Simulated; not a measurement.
A series of calculations on C2H8F2N2Si

**1. Relaxation**

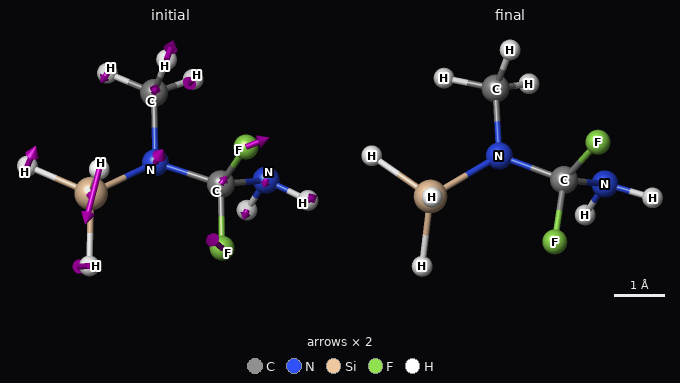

The structure of C2H8F2N2Si before (left) and after (right) a relaxation, at one scale. The purple arrows give the displacements, 2 times their true length.

The picture is a ball-and-stick view, seen at a tilt.

The run was meant to prepare an end point of a later path (torsion) calculation, from a guessed geometry; whether the relaxed structure still is that end point isn't judged here.

These are results of RKS PBE/def2-SVP, not measurements.

The input:
```yaml
crystal:
  periodic: [false, false, false]
  atoms:
    - { symbol: C, position_ang: [-0.6771, 0.5198, 1.2641] }
    - { symbol: "N", position_ang: [-0.1054, -0.3085, 0.2428] }
    - { symbol: Si, position_ang: [1.1702, -1.3164, 0.7054] }
    - { symbol: C, position_ang: [0.1202, 0.432, -0.9935] }
    - { symbol: "N", position_ang: [-1.2297, 0.7299, -1.5651] }
    - { symbol: F, position_ang: [0.7515, 1.5738, -0.8236] }
    - { symbol: F, position_ang: [0.7062, -0.3089, -1.9284] }
    - { symbol: H, position_ang: [-1.6476, 0.99, 0.9112] }
    - { symbol: H, position_ang: [-0.9522, 0.0195, 2.2087] }
    - { symbol: H, position_ang: [-0.0721, 1.4036, 1.5556] }
    - { symbol: H, position_ang: [1.4264, -2.3358, -0.3079] }
    - { symbol: H, position_ang: [0.8383, -1.977, 2.0024] }
    - { symbol: H, position_ang: [2.3478, -0.4451, 0.9247] }
    - { symbol: H, position_ang: [-1.6768, -0.1549, -1.7185] }
    - { symbol: H, position_ang: [-1.0215, 1.1273, -2.4487] }
basis:
  gaussian: { orbitals: def2-SVP }
hamiltonian:
  xc: pbe
relax:
  f_tol: 0.015
  max_steps: 40
output:
  orbitals: {}
```

Launched with:
```bash
dft run input.yaml --threads 2 --pin off --max-ram 3072MiB --backend cpu --events-out ev --progress --plain --runs-dir out
```

What changed between the two?

Answer. Over 11 geometry steps the energy falls by 0.856 eV. Largest force component: 5.6 eV/Å at the start, 0.012 eV/Å at the end. The largest move after the best rigid fit is that of H13, 0.60 Å. Largest moves by element: H 0.60 Å, F 0.36 Å, N 0.24 Å, C 0.12 Å, Si 0.08 Å. Some distances before and after: N2–Si3 1.690 → 1.778 Å, C4–N5 1.496 → 1.408 Å, C4–F7 1.329 → 1.413 Å, C4–F6 1.316 → 1.386 Å. Among the angles between lasting bonds that change: N5–C4–F7 103.9° → 113.2°, C4–N5–H15 103.4° → 111.9°, N2–Si3–H13 106.8° → 114.5°. The run took 34 s on 2 threads of AMD EPYC 7R13 Processor (Zen 3), on a shared host, peak memory 0.21 GiB.

**2. Relaxation**

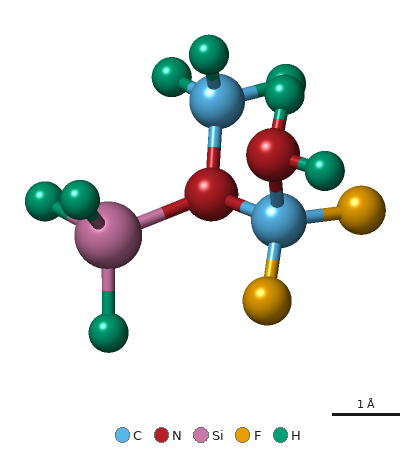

C$_{2}$H$_{8}$F$_{2}$N$_{2}$Si, before the relaxation. Style: ball-and-stick. Shown at a tilt.

The run was meant to prepare an end point of a later path (torsion) calculation, from a guessed geometry; whether the relaxed structure still is that end point isn't judged here.

Theory: RKS PBE/def2-SVP.

Input
```yaml
crystal:
  periodic: [false, false, false]
  atoms:
    - { symbol: C, position_ang: [-0.6771, 0.5198, 1.2641] }
    - { symbol: "N", position_ang: [-0.1054, -0.3085, 0.2428] }
    - { symbol: Si, position_ang: [1.1702, -1.3164, 0.7054] }
    - { symbol: C, position_ang: [0.1202, 0.432, -0.9935] }
    - { symbol: "N", position_ang: [0.86155, 1.67555, -0.61708] }
    - { symbol: F, position_ang: [0.84106, -0.21895, -1.88105] }
    - { symbol: F, position_ang: [-1.01006, 0.88354, -1.52736] }
    - { symbol: H, position_ang: [-1.6476, 0.99, 0.9112] }
    - { symbol: H, position_ang: [-0.9522, 0.0195, 2.2087] }
    - { symbol: H, position_ang: [-0.0721, 1.4036, 1.5556] }
    - { symbol: H, position_ang: [1.4264, -2.3358, -0.3079] }
    - { symbol: H, position_ang: [0.8383, -1.977, 2.0024] }
    - { symbol: H, position_ang: [2.3478, -0.4451, 0.9247] }
    - { symbol: H, position_ang: [0.27812, 2.17097, 0.03135] }
    - { symbol: H, position_ang: [0.88869, 2.19081, -1.46313] }
basis:
  gaussian: { orbitals: def2-SVP }
hamiltonian:
  xc: pbe
relax:
  f_tol: 0.015
  max_steps: 40
```

Launched with:
```bash
dft run input.yaml --threads 2 --pin off --max-ram 3072MiB --backend cpu --events-out ev --progress --plain --runs-dir out
```

Q: Predict the outcome.

A: The energy falls by 0.947 eV in 28 accepted moves (31 points after the start). The largest force component goes from 3.7 to 0.0093 eV/Å. The line search rejected the trial steps at points 3, 10, 27 of the run, counted from 0. H13 moves most after the best rigid fit: 0.99 Å. By element the largest moves are H 0.99 Å, F 0.61 Å, N 0.60 Å, C 0.38 Å, Si 0.14 Å. Near-neighbour distances that change, for instance: C4–N5 1.496 → 1.399 Å, N2–Si3 1.690 → 1.780 Å, C4–F6 1.316 → 1.405 Å, C4–F7 1.329 → 1.396 Å. Among the angles between lasting bonds that change: C4–N5–H15 103.4° → 116.5°, C4–N5–H14 106.6° → 116.4°, N2–C4–F6 113.9° → 105.2°.

Final geometry:

```xyz
15

C    -0.7908    0.5343    1.2718
N     0.3083    0.0825    0.4230
Si    1.1582   -1.4588    0.6911
C     0.3827    0.6790   -0.8616
N     0.6892    2.0443   -0.8672
F     1.3431   -0.0715   -1.5613
F    -0.7806    0.4934   -1.6110
H    -1.7870    0.2310    0.8800
H    -0.6746    0.1161    2.2891
H    -0.7913    1.6422    1.3603
H     0.6882   -2.5902   -0.1829
H     0.8311   -1.7930    2.1216
H     2.6443   -1.3098    0.5528
H     0.9639    2.4493    0.0250
H     0.1232    2.6351   -1.4744
```

After the run, drawn alike:

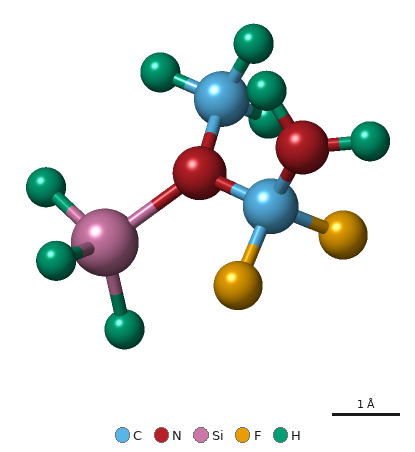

**3. Path**

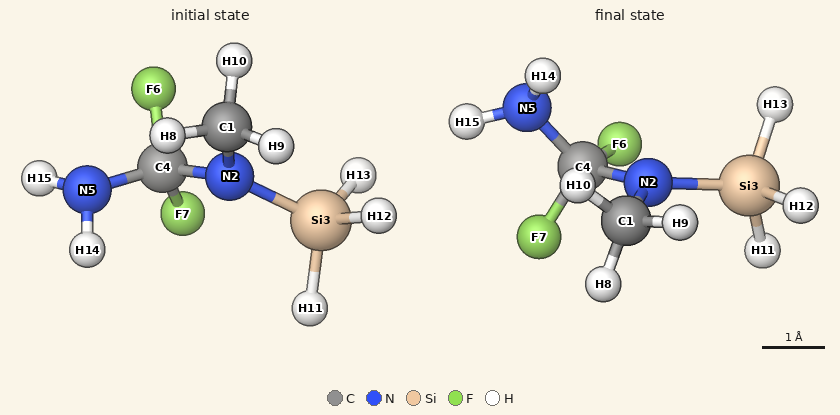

The two relaxed end points of a path for C2H8F2N2Si. Style: ball-and-stick. Shown from a free direction.

Level of theory: RKS PBE/def2-SVP.

Run with 5 movable images; climbing image; force threshold 0.03 eV/Å; iteration limit 60.

Start:
```xyz
15

C    -0.7793    0.5732    1.3054
N     0.0179   -0.1082    0.2844
Si    1.2338   -1.3456    0.6739
C     0.0795    0.5287   -0.9766
N    -1.1723    0.6705   -1.6061
F     0.6480    1.7917   -0.9221
F     1.0028   -0.2260   -1.7351
H    -1.7849    0.8140    0.9053
H    -0.9019   -0.0883    2.1836
H    -0.3113    1.5237    1.6458
H     1.1060   -2.5566   -0.2050
H     0.9031   -1.7352    2.0883
H     2.6568   -0.8571    0.6309
H    -1.6160   -0.2388   -1.7647
H    -1.1040    1.2034   -2.4790
```

End:
```xyz
15

C    -1.0925    0.1494    1.0847
N     0.0820   -0.0863    0.2495
Si    1.4459   -1.1031    0.7746
C    -0.0901    0.1466   -1.1389
N    -0.3104    1.4815   -1.4959
F     1.0684   -0.3685   -1.7453
F    -1.1142   -0.6243   -1.6926
H    -1.9121   -0.5764    0.8858
H    -0.8136    0.0756    2.1525
H    -1.5013    1.1684    0.9123
H     1.4138   -2.5114    0.2450
H     1.2886   -1.1520    2.2705
H     2.7691   -0.4791    0.4436
H    -0.1908    2.1721   -0.7582
H    -1.0645    1.6567   -2.1584
```

Question: What barrier does the band find between them, and by what path?

Answer: Forward barrier 17.3 kJ/mol, backward barrier 4.6 kJ/mol, with image 4 at the top; the reaction energy is +12.7 kJ/mol. The motion is a rotation about the N2–C4 bond by about 110°, with a turn of about 65° about C4–N5. No bond forms or breaks between the ends. Bond angles that change up to the highest image, for instance: N2–C4–F7 105.5° → 110.3°, N2–C4–F6 113.2° → 108.6°. The band converged in 14 iterations, with a climbing image at the top. At the top, the vibrational analysis gives one imaginary mode (34i cm⁻¹), as a transition state must have.

Energies of the converged images:

```tsv
image	path (Å)	E (kJ/mol)
0	0.00	0.0
1	1.21	6.3
2	2.41	11.7
3	3.62	16.3
4	4.83	17.3
5	6.10	14.9
6	7.37	12.7
```

The geometry at the top of the path:

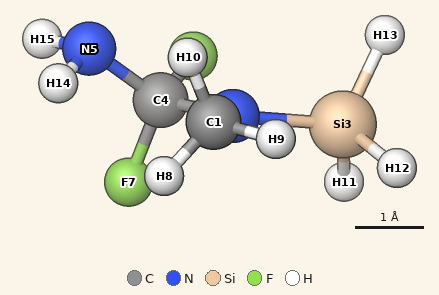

The run took 3.4 min on 2 threads of AMD EPYC 7R13 Processor (Zen 3), on a shared host, peak memory 0.22 GiB.
